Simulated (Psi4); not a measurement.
**Single-point calculation, with input and output: C2H3P**

- system: C2H3P (ethynylphosphane)
- method: PBE0/def2-SVP, RKS (Psi4 1.11)

The geometry comes from this level: GFN2-xTB.

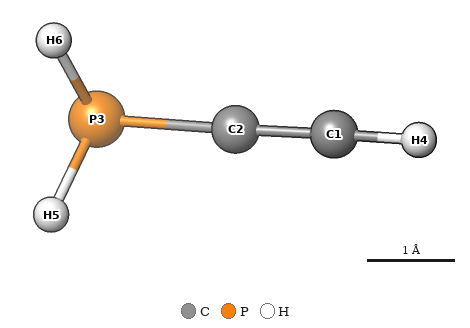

**Figure 1.** The structure as given in the input (ball-and-stick view, seen at a tilt; atoms are numbered from 1 in the order of the input). Bond lengths as drawn: C–C 1.20 Å, C–H 1.05 Å, C–P 1.76 Å and H–P 1.40 Å.

Input file (calc.py):
```python
import psi4

psi4.set_memory('1600 MB')
psi4.set_num_threads(1)
psi4.core.set_output_file('psi4.out', False)

m = psi4.geometry("""
C     -1.317670    -0.882830    -0.123830
C     -0.242190    -0.365280     0.019160
P      1.392860     0.234230     0.296320
H     -2.272100    -1.295750    -0.273880
H      1.462050     0.935690    -0.914690
H      0.977060     1.373930     0.996910
units angstrom
symmetry c1
""")

options = {'reference': 'rks', 'puream': True, 'e_convergence': 1e-09, 'd_convergence': 1e-08, 'scf_type': 'pk', 'dft_radial_points': 99, 'dft_spherical_points': 590}
psi4.set_options(options)

E, wfn = psi4.energy("pbe0/def2-SVP", molecule=m, return_wfn=True)
print(f'pbe0/def2-SVP energy: {E:.10f} Eh')
for k, v in sorted(psi4.core.scalar_variables().items()):
    print(f'{k:45s} {v:18.10f}')
```

Run as:
```bash
python calc.py
```

Output:
```
=> Loading Basis Set <=

    Name: DEF2-SVP
    Role: ORBITAL
    Keyword: BASIS

         ---------------------------------------------------------
                                   SCF
                              RKS Reference
                        1 Threads,   1525 MiB Core
         ---------------------------------------------------------

  ==> Geometry <==

    Molecular point group: c1
    Full point group: C1

    Geometry (in Angstrom), charge = 0, multiplicity = 1:

       Center              X                  Y                   Z               Mass
    ------------   -----------------  -----------------  -----------------  -----------------
         C           -1.741692112561    -0.767298079907    -0.257094027682    12.000000000000
         C           -0.666212112561    -0.249748079907    -0.114104027682    12.000000000000
         P            0.968837887439     0.349761920093     0.163055972318    30.973761998420
         H           -2.696122112561    -1.180218079907    -0.407144027682     1.007825032230
         H            1.038027887439     1.051221920093    -1.047954027682     1.007825032230
         H            0.553037887439     1.489461920093     0.863645972318     1.007825032230

  Running in c1 symmetry.

  Rotational constants: A =      4.42567  B =      0.17269  C =      0.17215 [cm^-1]
  Rotational constants: A = 132678.18418  B =   5177.05969  C =   5160.93330 [MHz]
  Nuclear repulsion =   81.757481140814235

  Charge       = 0
  Multiplicity = 1
  Electrons    = 30
  Nalpha       = 15
  Nbeta        = 15

  ==> Algorithm <==

  SCF Algorithm Type is PK.
  DIIS enabled.
  MOM disabled.
  Fractional occupation disabled.
  Guess Type is SAD.
  Energy threshold   = 1.00e-09
  Density threshold  = 1.00e-08
  Integral threshold = 1.00e-12

  ==> Primary Basis <==

  Basis Set: DEF2-SVP
    Blend: DEF2-SVP
    Number of shells: 29
    Number of basis functions: 61
    Number of Cartesian functions: 64
    Spherical Harmonics?: true
    Max angular momentum: 2

  ==> DFT Potential <==

   => LibXC <=

    Version 7.1.2

   => Composite Functional: PBE0 <=

    PBE0 Hyb-GGA Exchange-Correlation Functional

    Deriv               =              1
    GGA                 =           TRUE
    Meta                =          FALSE

    Exchange Hybrid     =           TRUE
    MP2 Hybrid          =          FALSE

   => Exchange Functionals <=

    0.7500   Perdew, Burke & Ernzerhof

   => Exact (HF) Exchange <=

    0.2500               HF

   => Correlation Functionals <=

    1.0000   Perdew, Burke & Ernzerhof

   => LibXC Density Thresholds  <==

    XC_HYB_GGA_XC_PBEH:  1.00E-15

   => Molecular Quadrature <=

    Radial Scheme          =       TREUTLER
    Pruning Scheme         =           NONE
    Nuclear Scheme         =       TREUTLER

    Blocking Scheme        =         OCTREE
    BS radius alpha        =              1
    Pruning alpha          =              1
    Radial Points          =             99
    Spherical Points       =            590
    Total Points           =         332480
    Total Blocks           =           2449
    Max Points             =            256
    Max Functions          =             60
    Weights Tolerance      =       1.00E-15

  ==> Integral Setup <==

  Using in-core PK algorithm.
   Calculation information:
      Number of atoms:                   6
      Number of AO shells:              29
      Number of primitives:             57
      Number of atomic orbitals:        64
      Number of basis functions:        61

      Integral cutoff                 1.00e-12
      Number of threads:                 1

  Performing in-core PK
  Using 3577772 doubles for integral storage.
  We computed 89543 shell quartets total.
  Whereas there are 94830 unique shell quartets.

  ==> DiskJK: Disk-Based J/K Matrices <==

    J tasked:                  Yes
    K tasked:                  Yes
    wK tasked:                  No
    Memory [MiB]:              648
    Schwarz Cutoff:          1E-12

  Cached 100.0% of DFT collocation blocks in 0.484 [GiB].

  Minimum eigenvalue in the overlap matrix is 1.0023608566E-03.
  Reciprocal condition number of the overlap matrix is 2.2577551440E-04.
    Using symmetric orthogonalization.

  ==> Pre-Iterations <==

  SCF Guess: Superposition of Atomic Densities via on-the-fly atomic UHF (no occupation information).

   -------------------------
    Irrep   Nso     Nmo
   -------------------------
     A         61      61
   -------------------------
    Total      61      61
   -------------------------

  ==> Iterations <==

                        Total Energy        Delta E     RMS |[F,P]|

   @RKS iter SAD:  -418.42501323320710   -4.18425e+02   0.00000e+00
   @RKS iter   1:  -418.71479849872100   -2.89785e-01   8.53654e-03 ADIIS/DIIS
   @RKS iter   2:  -418.69978781378546    1.50107e-02   8.85292e-03 ADIIS/DIIS
   @RKS iter   3:  -418.88297809494247   -1.83190e-01   1.26952e-03 ADIIS/DIIS
   @RKS iter   4:  -418.88402926329417   -1.05117e-03   1.16899e-03 ADIIS/DIIS
   @RKS iter   5:  -418.88660602725838   -2.57676e-03   2.13108e-04 ADIIS/DIIS
   @RKS iter   6:  -418.88670155153898   -9.55243e-05   1.44273e-05 DIIS
   @RKS iter   7:  -418.88670213534635   -5.83807e-07   3.91370e-06 DIIS
   @RKS iter   8:  -418.88670218157330   -4.62269e-08   3.46733e-07 DIIS
   @RKS iter   9:  -418.88670218200957   -4.36273e-10   6.78026e-08 DIIS
   @RKS iter  10:  -418.88670218202697   -1.73941e-11   1.61925e-08 DIIS
   @RKS iter  11:  -418.88670218202833   -1.36424e-12   3.29124e-09 DIIS
  Energy and wave function converged.

  ==> Post-Iterations <==

   Electrons on quadrature grid:
      Ntotal   =   29.9999997823 ; deviation = -2.177e-07

    Orbital Energies [Eh]
    ---------------------

    Doubly Occupied:

       1A    -77.217529     2A    -10.240811     3A    -10.238205
       4A     -6.630843     5A     -4.771387     6A     -4.770215
       7A     -4.766355     8A     -0.778587     9A     -0.688104
      10A     -0.549710    11A     -0.448224    12A     -0.420126
      13A     -0.342683    14A     -0.300941    15A     -0.268184

    Virtual:

      16A      0.006040    17A      0.021976    18A      0.068852
      19A      0.082970    20A      0.092678    21A      0.118344
      22A      0.273613    23A      0.300264    24A      0.336469
      25A      0.413925    26A      0.474340    27A      0.483634
      28A      0.489006    29A      0.556156    30A      0.556641
      31A      0.574336    32A      0.631264    33A      0.658063
      34A      0.676049    35A      0.716315    36A      0.718060
      37A      0.778887    38A      0.881346    39A      0.958629
      40A      0.973737    41A      1.139417    42A      1.230478
      43A      1.348737    44A      1.378942    45A      1.482247
      46A      1.496139    47A      1.540833    48A      1.553861
      49A      1.657064    50A      1.725652    51A      1.857086
      52A      1.888312    53A      1.947326    54A      1.949565
      55A      2.096861    56A      2.189625    57A      2.218472
      58A      2.720518    59A      2.763023    60A      2.807025
      61A      3.720717

    Final Occupation by Irrep:
              A
    DOCC [    15 ]
    NA   [    15 ]
    NB   [    15 ]

  @RKS Final Energy:  -418.88670218202833

   => Energetics <=

    Nuclear Repulsion Energy =             81.7574811408142352
    One-Electron Energy =                -737.6701181455260894
    Two-Electron Energy =                 263.4326831272248910
    DFT Exchange-Correlation Energy =     -26.4067483045413240
    Empirical Dispersion Energy =           0.0000000000000000
    VV10 Nonlocal Energy =                  0.0000000000000000
    Total Energy =                       -418.8867021820283298

Computation Completed

Properties will be evaluated at   0.000000,   0.000000,   0.000000 [a0]

Properties computed using the SCF density matrix

 Multipole Moments:

 ------------------------------------------------------------------------------------
     Multipole            Electronic (a.u.)      Nuclear  (a.u.)        Total (a.u.)
 ------------------------------------------------------------------------------------

 L = 1.  Multiply by 2.5417464519 to convert [e a0] to [Debye]
 Dipole X            :          1.7724607           -1.9273570           -0.1548963
 Dipole Y            :         -0.7058519            0.9535891            0.2477372
 Dipole Z            :          0.6089408           -0.7044915           -0.0955507
 Magnitude           :                                                    0.3074028

 ------------------------------------------------------------------------------------

	total time  =          9 seconds =       0.15 minutes
```

Standard output:
```
pbe0/def2-SVP energy: -418.8867021820 Eh
CURRENT ENERGY                                   -418.8867021820
CURRENT REFERENCE ENERGY                         -418.8867021820
DD SOLVATION ENERGY                                 0.0000000000
DFT FUNCTIONAL TOTAL ENERGY                      -418.8867021820
DFT TOTAL ENERGY                                 -418.8867021820
DFT VV10 ENERGY                                     0.0000000000
DFT XC ENERGY                                     -26.4067483045
GRID ELECTRONS ALPHA                               14.9999998912
GRID ELECTRONS BETA                                14.9999998912
GRID ELECTRONS TOTAL                               29.9999997823
NUCLEAR REPULSION ENERGY                           81.7574811408
ONE-ELECTRON ENERGY                              -737.6701181455
PCM POLARIZATION ENERGY                             0.0000000000
PE ENERGY                                           0.0000000000
SCF ITERATION ENERGY                             -418.8867021820
SCF ITERATIONS                                     11.0000000000
SCF TOTAL ENERGY                                 -418.8867021820
TWO-ELECTRON ENERGY                               263.4326831272
XC GRID RADIAL POINTS                              99.0000000000
XC GRID SPHERICAL POINTS                          590.0000000000
XC GRID TOTAL POINTS                           332480.0000000000
```

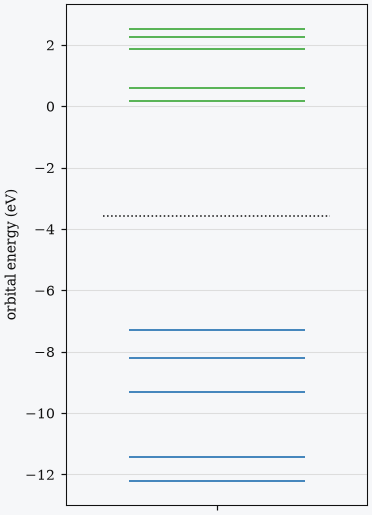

**Figure 2.** Orbital energies near the frontier; the dotted line parts filled from empty levels, and levels within 0.02 eV of each other stand side by side. Highest filled −7.30 eV, lowest empty 0.16 eV, 7.46 eV apart.

Summary:

| quantity | value |
| --- | --- |
| outcome | converged |
| total energy | −418.886702 hartree |
| basis functions | 61 |
| HOMO | −7.30 eV |
| LUMO | 0.16 eV |
| dipole moment | 0.78 D |
| hardware | 1 thread of Intel Xeon (Sapphire Rapids), 16 GiB of memory available, shared host |
| wall time | 11 s |
| peak memory | 0.75 GiB |
